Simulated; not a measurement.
# Calculations on C$_{3}$H$_{9}$BFN

## 1. Relaxation

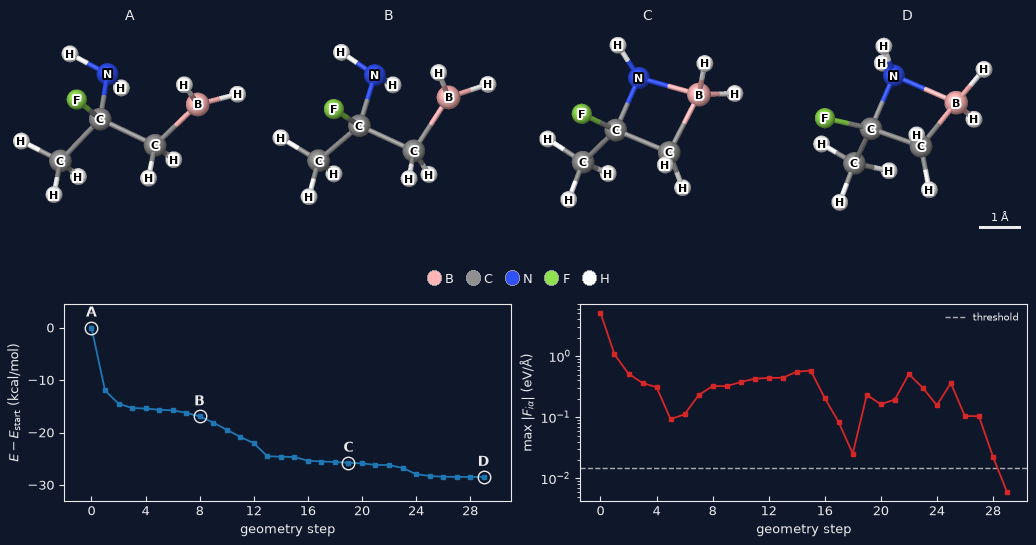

Frames of a relaxation of C₃H₉BFN, marked on the history of the run. Style: ball-and-stick. Shown at a tilt.

The run was meant to prepare an end point of a later path (torsion) calculation, from a guessed geometry; whether the relaxed structure still is that end point isn't judged here.

Level of theory: RKS B3LYP/cc-pVDZ.

Input file:
```yaml
crystal:
  periodic: [false, false, false]
  atoms:
    - { symbol: B, position_ang: [-1.4246, -1.6034, 0.7475] }
    - { symbol: C, position_ang: [-0.535, -0.8935, -0.3688] }
    - { symbol: C, position_ang: [-0.0467, 0.4999, 0.0429] }
    - { symbol: C, position_ang: [0.9, 1.1248, -1.0764] }
    - { symbol: "N", position_ang: [0.7848, 0.3829, 1.266] }
    - { symbol: F, position_ang: [-1.0955, 1.3497, 0.2938] }
    - { symbol: H, position_ang: [-1.1467, -2.5895, 1.2277] }
    - { symbol: H, position_ang: [-2.4372, -1.0087, 1.0553] }
    - { symbol: H, position_ang: [-1.1157, -0.7845, -1.2641] }
    - { symbol: H, position_ang: [0.3273, -1.5714, -0.5364] }
    - { symbol: H, position_ang: [1.6921, 0.4722, -1.285] }
    - { symbol: H, position_ang: [1.2101, 2.1276, -0.7565] }
    - { symbol: H, position_ang: [0.1621, 1.2541, -2.0069] }
    - { symbol: H, position_ang: [1.051, 1.3605, 1.5994] }
    - { symbol: H, position_ang: [1.6523, -0.1714, 1.0907] }
basis:
  gaussian: { orbitals: cc-pVDZ }
hamiltonian:
  xc: b3lyp
relax:
  f_tol: 0.015
  max_steps: 40
```

Run as
```bash
dft run input.yaml --threads 2 --pin off --max-ram 3072MiB --backend cpu --events-out ev --progress --plain --runs-dir out
```

> Describe the path.

The atom that moves furthest after the best rigid fit is H7 (1.88 Å). Largest moves by element: H 1.88 Å, B 1.01 Å, F 0.88 Å, N 0.68 Å, C 0.68 Å. Near-neighbour distances that change, for instance: B1–N5 3.016 → 1.715 Å, B1–C3 2.611 → 2.211 Å, C4–H13 1.195 → 1.099 Å, B1–H7 1.131 → 1.217 Å. New bonds form: B1–N5 (3.02 → 1.72 Å). Among the angles between lasting bonds that change: B1–C2–C3 113.2° → 88.3°, B1–C2–H10 105.5° → 120.8°, C2–C3–N5 109.2° → 95.5°. Among other motions, torsion angles change about C2–C3 by about 80°, C3–N5 by about 80°. The energy falls by 28.5 kcal/mol in 29 geometry steps. The largest force component goes from 5.1 to 0.006 eV/Å. Cost: 2.5 min on 2 threads of Arm Neoverse V1, with other jobs on the host, peak memory 0.34 GiB. From step 0 to 8: H7 moves most (0.52 Å), energy −16.9 kcal/mol. From step 8 to 19: H14 moves most (0.97 Å), energy −8.84 kcal/mol. From step 19 to 29: H7 moves most (0.94 Å), energy −2.70 kcal/mol.

| step | E − E(0), kcal/mol | largest force component, eV/Å |
| --- | --- | --- |
| 0 | 0.00 | 5.1334 |
| 1 | -11.98 | 1.0677 |
| 2 | -14.48 | 0.5150 |
| 3 | -15.35 | 0.3632 |
| 4 | -15.41 | 0.3098 |
| 5 | -15.66 | 0.0934 |
| 6 | -15.78 | 0.1115 |
| 7 | -16.24 | 0.2300 |
| 8 | -16.93 | 0.3232 |
| 9 | -18.09 | 0.3229 |
| 10 | -19.48 | 0.3757 |
| 11 | -20.83 | 0.4264 |
| 12 | -22.04 | 0.4403 |
| 13 | -24.51 | 0.4424 |
| 14 | -24.63 | 0.5550 |
| 15 | -24.66 | 0.5816 |
| 16 | -25.37 | 0.2058 |
| 17 | -25.53 | 0.0829 |
| 18 | -25.62 | 0.0253 |
| 19 | -25.78 | 0.2320 |
| 20 | -25.89 | 0.1633 |
| 21 | -26.18 | 0.1941 |
| 22 | -26.21 | 0.5078 |
| 23 | -26.76 | 0.3022 |
| 24 | -27.93 | 0.1572 |
| 25 | -28.29 | 0.3614 |
| 26 | -28.43 | 0.1046 |
| 27 | -28.46 | 0.1039 |
| 28 | -28.47 | 0.0228 |
| 29 | -28.47 | 0.0060 |

## 2. Relaxation

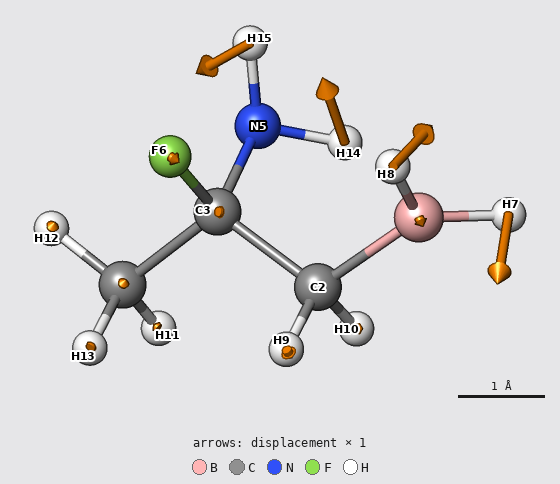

A relaxation of C3H9BFN. The starting structure is drawn; orange arrows show the displacements, at their true length. The two geometries are superimposed by the best rigid fit.

The picture is a ball-and-stick view, seen at a tilt.

The run was meant to prepare an end point of a later path (torsion) calculation, from a guessed geometry; whether the relaxed structure still is that end point isn't judged here.

Level of theory: RKS B3LYP/cc-pVDZ. (no spin polarisation; force threshold 0.015 eV/Å; at most 40 steps)

**What happened in the run?**

The largest move after the best rigid fit is that of an H atom, 1.26 Å. Largest moves by element: H 1.26 Å, F 0.15 Å, B 0.13 Å, C 0.11 Å, N 0.04 Å. Among the contacts that change: C–H 1.195 → 1.100 Å, B–H 1.131 → 1.207 Å, C–F 1.373 → 1.445 Å, C–C 1.594 → 1.523 Å. Bond angles that change, for instance: C–B–H 115.1° → 122.9°, C–C–H 102.9° → 110.2°, H–C–H 110.9° → 104.2°. Among other motions, torsion angles change about B–C by about 70°, C–N by about 65°. After 19 accepted moves (23 points after the start) the energy has fallen by 0.959 eV. Largest force component: 5 eV/Å at the start, 0.0055 eV/Å at the end. The line search rejected the trial steps at points 10, 14, 18, 20 of the run, counted from 0.

## 3. Path

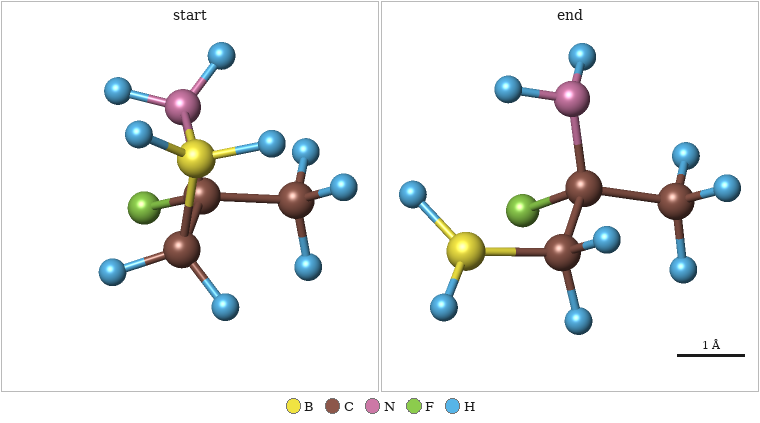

The two relaxed end points of a path for C₃H₉BFN. A ball-and-stick model, seen from a free direction.

Level of theory: RKS B3LYP/cc-pVDZ.

The input:
```yaml
crystal:
  periodic: [false, false, false]
  atoms:
    - { symbol: B, position_ang: [-0.417738, -1.300549, 0.828942] }
    - { symbol: C, position_ang: [-0.983451, -0.656185, -0.577585] }
    - { symbol: C, position_ang: [-0.171278, 0.596668, -0.278544] }
    - { symbol: C, position_ang: [1.183115, 0.705799, -0.94703] }
    - { symbol: "N", position_ang: [-0.031199, 0.329951, 1.196251] }
    - { symbol: F, position_ang: [-0.838439, 1.814846, -0.441965] }
    - { symbol: H, position_ang: [0.639019, -1.899293, 0.750919] }
    - { symbol: H, position_ang: [-1.199673, -1.732208, 1.650892] }
    - { symbol: H, position_ang: [-2.057386, -0.413822, -0.549864] }
    - { symbol: H, position_ang: [-0.746022, -1.120034, -1.54488] }
    - { symbol: H, position_ang: [1.765773, -0.213307, -0.793141] }
    - { symbol: H, position_ang: [1.741359, 1.570598, -0.55286] }
    - { symbol: H, position_ang: [1.034758, 0.852141, -2.026587] }
    - { symbol: H, position_ang: [-0.793761, 0.793181, 1.695944] }
    - { symbol: H, position_ang: [0.853225, 0.621514, 1.618707] }
basis:
  gaussian: { orbitals: cc-pVDZ }
hamiltonian:
  xc: b3lyp
neb:
  order_check: false
  images: 5
  f_tol: 0.03
  max_iterations: 60
  initial_path: idpp
  final_atoms:
    - { symbol: B, position_ang: [-1.45535856, -1.5319984, 0.6357908] }
    - { symbol: C, position_ang: [-0.41451032, -0.91237645, -0.349263] }
    - { symbol: C, position_ang: [0.13517423, 0.47581209, -0.01654254] }
    - { symbol: C, position_ang: [1.02169341, 1.06367552, -1.10647299] }
    - { symbol: "N", position_ang: [0.81801922, 0.46521003, 1.23513221] }
    - { symbol: F, position_ang: [-1.02597386, 1.33454757, 0.04335045] }
    - { symbol: H, position_ang: [-2.01750215, -2.5555006, 0.32913514] }
    - { symbol: H, position_ang: [-1.69538098, -1.05715788, 1.71941247] }
    - { symbol: H, position_ang: [-0.84744874, -0.906977, -1.3670414] }
    - { symbol: H, position_ang: [0.42284558, -1.63793277, -0.41387412] }
    - { symbol: H, position_ang: [1.92023821, 0.44498638, -1.24680335] }
    - { symbol: H, position_ang: [1.33575873, 2.08355189, -0.83278502] }
    - { symbol: H, position_ang: [0.47008492, 1.12023265, -2.05602561] }
    - { symbol: H, position_ang: [0.18755068, 0.1548306, 1.97567907] }
    - { symbol: H, position_ang: [1.12311165, 1.40839637, 1.47950688] }
```

Run as
```bash
dft run input.yaml --threads 2 --pin off --max-ram 3072MiB --backend cpu --events-out ev --progress --plain --runs-dir out
```

Q: What barrier does the band find between them, and by what path?

A: The highest point, image 3, lies 0.53 eV above the start and 0.17 eV above the end; the end is at +0.36 eV relative to the start. Breaking: B1–N5 (1.72 → 2.59 at the top → 3.08 Å). The band converged in 14 iterations, with a climbing image at the top. At the top, the vibrational analysis gives one imaginary mode (149i cm⁻¹), as a transition state must have.

Energies of the converged images:

```tsv
image	path (Å)	E (eV)
0	0.00	0.000
1	0.95	0.054
2	1.90	0.371
3	2.86	0.528
4	3.70	0.475
5	4.55	0.393
6	5.39	0.361
```

The geometry at the top of the path:

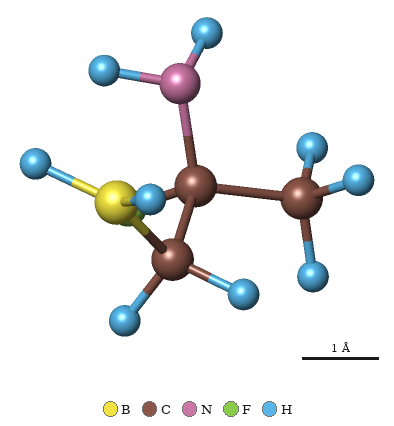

Cost: 5.2 min on 2 threads of Arm Neoverse V1, on a shared host, peak memory 0.35 GiB.
